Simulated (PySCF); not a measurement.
Input

```
{"job": {"kind": "nmr", "xc": "PBE0", "basis": "pcSseg-1", "pop": false}, "charge": 0, "multiplicity": 1}
C     -1.546959    -0.134825    -1.322612
C     -1.673866    -0.352365     0.177420
O     -0.511685    -0.969121     0.741103
C      0.637128    -0.296738     0.685994
C      1.264660     0.572199     1.527650
C      2.457388     0.700720     0.659268
O      3.470172     1.332560     0.676702
C      1.777138    -0.307091    -0.302287
O      2.023531    -0.847884    -1.336543
H     -0.784489     0.609377    -1.544776
H     -2.497551     0.209437    -1.720212
H     -1.273951    -1.065443    -1.813695
H     -1.867109     0.596778     0.694306
H     -2.477964    -1.054997     0.403057
H      1.003558     1.007392     2.474625
```

Run with:

```sh
OMP_NUM_THREADS=1 python ens_run.py task.json out
```

Geometry: GFN2-xTB.

Theory: PBE0/pcSseg-1, SCF density, gas phase, non-relativistic in PySCF.

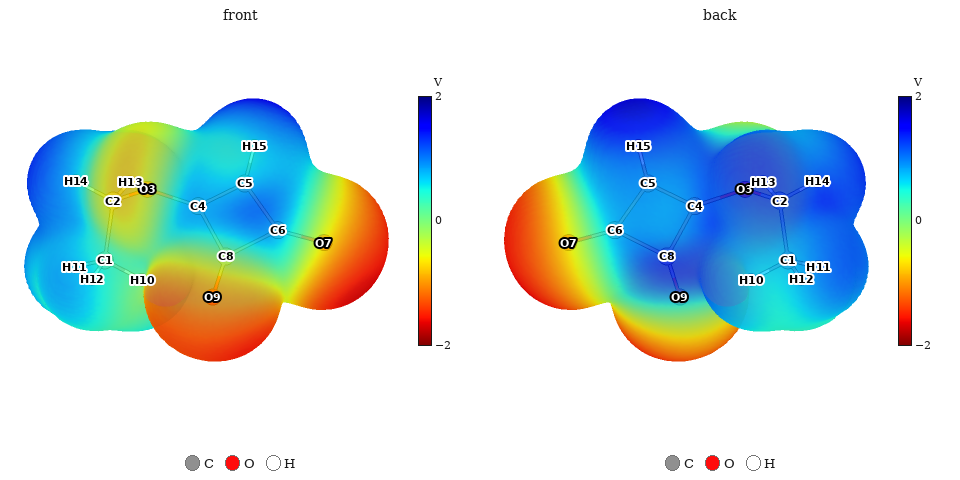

C₆H₆O₃ (SMILES CCOc1cc(=O)c1=O). The molecular electrostatic potential painted on the density surface at 0.002 e/bohr³, seen from the front and from behind; red is negative and blue positive.

**Which sites attract a positive test charge, and which a negative one?**

A positive charge is drawn to the negative regions and a negative charge to the positive ones. The most negative region (about −1.7 V) lies over O7, the most positive (about +1.7 V) over H15. O7 is a likely acceptor of a hydrogen bond.

The PBE0/pcSseg-1 NMR shielding run behind this (15 atoms in its input) took 29 s on one thread of Arm Neoverse V1, with a peak memory of 0.83 GiB. The host was shared with other jobs.
